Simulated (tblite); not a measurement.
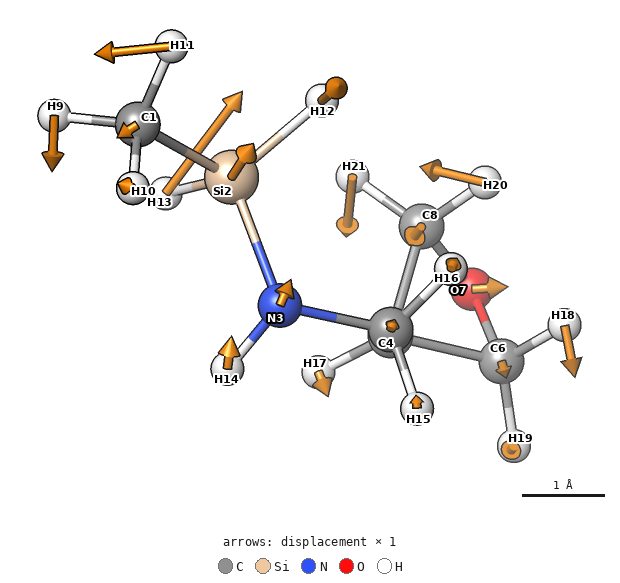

A relaxation of C$_{5}$H$_{13}$NOSi. The starting structure is drawn; orange arrows show the displacements, at their true length. The two geometries are superimposed by the best rigid fit.

Style: ball-and-stick. Shown from a free direction.

These are results of tblite 0.8.0, GFN2-xTB geometry optimisation, gas phase, not measurements. 

> Atoms of which element are displaced furthest, and by how much?

Hydrogen: up to 1.63 Å, against 0.71 Å for silicon.

> Describe the change and its energy.

After 154 geometry steps the energy has fallen by 1.335 eV. An H atom moves most after the best rigid fit: 1.63 Å. By element the largest moves are H 1.63 Å, Si 0.71 Å, C 0.50 Å, O 0.47 Å, N 0.37 Å. Near-neighbour distances that change, for instance: N–Si 1.772 → 1.720 Å, H–N 1.044 → 1.009 Å, C–H 1.118 → 1.085 Å, C–O 1.395 → 1.428 Å. Among the angles between lasting bonds that change: Si–N–C 112.8° → 124.4°, C–C–H 107.1° → 114.9°, C–C–H 117.0° → 109.8°. Among other motions, torsion angles change about C–Si by about 55°, C–O by about 40°, C–O by about 35°.

Run time: the GFN2-xTB geometry optimisation behind this (21 atoms in its input) took 2.1 s of wall time on one thread of Arm Neoverse N1, with a peak memory of 0.18 GiB. The host was shared with other jobs, which can slow a run.
